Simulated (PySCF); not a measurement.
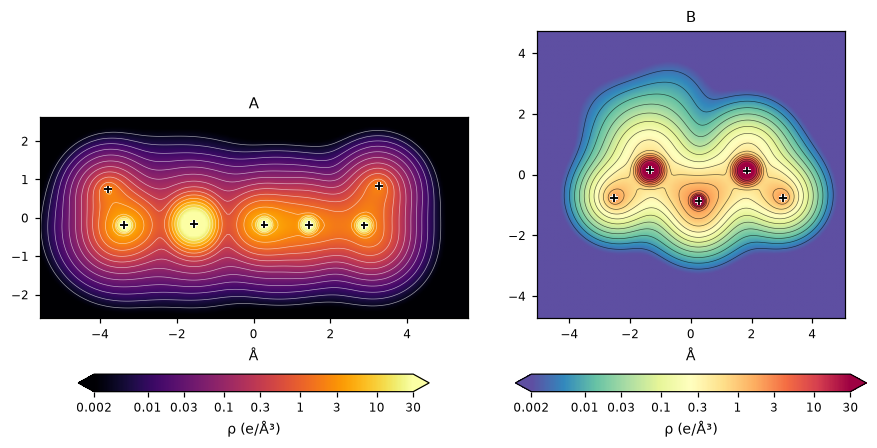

The total electron density of 2 systems, each on a plane through atoms (crosses mark nuclei in the plane).

Level of theory: B3LYP/def2-SVPD, SCF density, gas phase in PySCF 2.14.0.

System 1: C2H5CuN2 (Cu(NCMe)(NH2)), the plane of atoms Cu1, N8 and H10. Geometry: PBE0-D3(BJ)/def2-SVP.

```xyz
10

Cu    0.0141    0.1287   -1.7426
N    -0.0021    0.0829    0.0995
C     0.0012    0.0314    1.2551
C     0.0038   -0.0402    2.7005
H    -0.0166    0.9712    3.1322
H     0.9085   -0.5596    3.0495
H    -0.8795   -0.5943    3.0507
N     0.0327    0.2668   -3.5572
H     0.8397   -0.1896   -3.9866
H    -0.7772   -0.1741   -3.9967
```

System 2: CH12GeSi3, the plane of atoms Si1, C2 and Si3. Geometry: PBE0-D3(BJ)/def2-SVP.

```
atom    x (Å)    y (Å)    z (Å)
  Si  -2.6925  -0.3180   0.1376
   C  -1.5544  -0.0371   1.6099
  Si   0.2107   0.4934   1.1774
  Si   1.2734  -1.0823  -0.2016
  Ge   0.2095   2.6088   0.0675
   H  -2.8246   0.9414  -0.6581
   H  -2.1315  -1.3796  -0.7540
   H  -4.0535  -0.7426   0.5872
   H  -2.0024   0.7355   2.2587
   H  -1.5059  -0.9662   2.2039
   H   1.0171   0.6366   2.4338
   H   0.6791  -1.0655  -1.5741
   H   2.7275  -0.7505  -0.3120
   H   1.1379  -2.4644   0.3581
   H  -0.7308   3.5982   0.7859
   H  -0.2661   2.4678  -1.3910
   H   1.6289   3.2075   0.0540
```

Which map belongs to which system?

Panel A is system 1, C2H5CuN2: the plane holds Cu, N, C and H. C–N (1.16 Å): ρ at the midpoint is about 3.5 e/Å³. Panel B is system 2, CH12GeSi3: the plane holds Si, C and H. C–Si (1.88 Å): the density is about 0.93 e/Å³ at the midpoint.

Timing: of two timed runs behind this (TDDFT B3LYP/def2-SVPD; inputs of 10 to 17 atoms), the shorter needed 45 s of wall time and the longer 9 min, on one thread of Arm Neoverse N1. The hosts were shared with other jobs.
